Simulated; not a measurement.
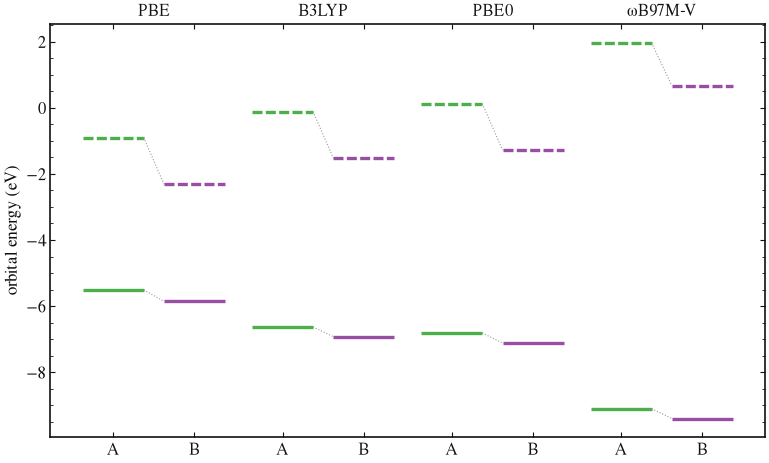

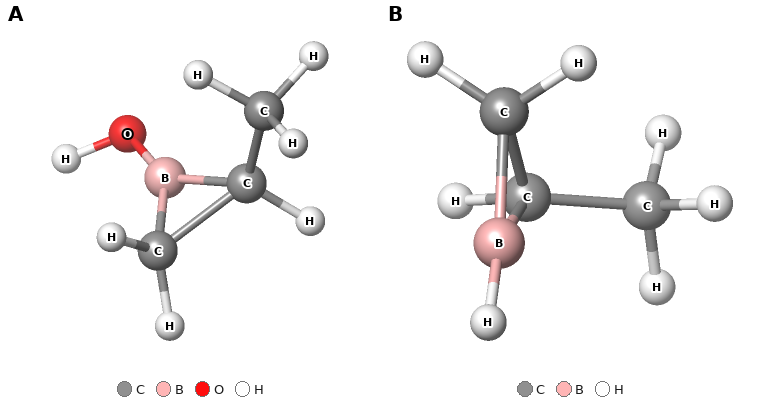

One change: A, C₃H₇BO (SMILES C[C@H]1CB1O), becomes B, C₃H₇B (SMILES C[C@H]1BC1). OH on B is replaced by H. HOMO (solid) and LUMO (dashed) computed in def2-TZVPP at PBE0-D4/def2-TZVP geometries, both minima by their frequencies, gas phase. Empty levels above zero depend strongly on the basis.

### What does the change do to HOMO and LUMO?

PBE: the HOMO falls by 0.35 eV, the LUMO falls by 1.41 eV, and the separation goes from 4.61 to 3.54 eV. B3LYP: the HOMO falls by 0.29 eV, the LUMO falls by 1.40 eV, and the separation goes from 6.51 to 5.41 eV. PBE0: the HOMO falls by 0.30 eV, the LUMO falls by 1.41 eV, and the separation goes from 6.94 to 5.83 eV. ωB97M-V: the HOMO falls by 0.30 eV, the LUMO falls by 1.29 eV, and the separation goes from 11.06 to 10.07 eV.

### Do the functionals agree on the effect?

They agree on the direction for both levels; the HOMO shift lies between −0.35 and −0.29 eV and the LUMO shift between −1.41 and −1.29 eV, while the separations themselves differ by up to 6.5 eV between functionals.
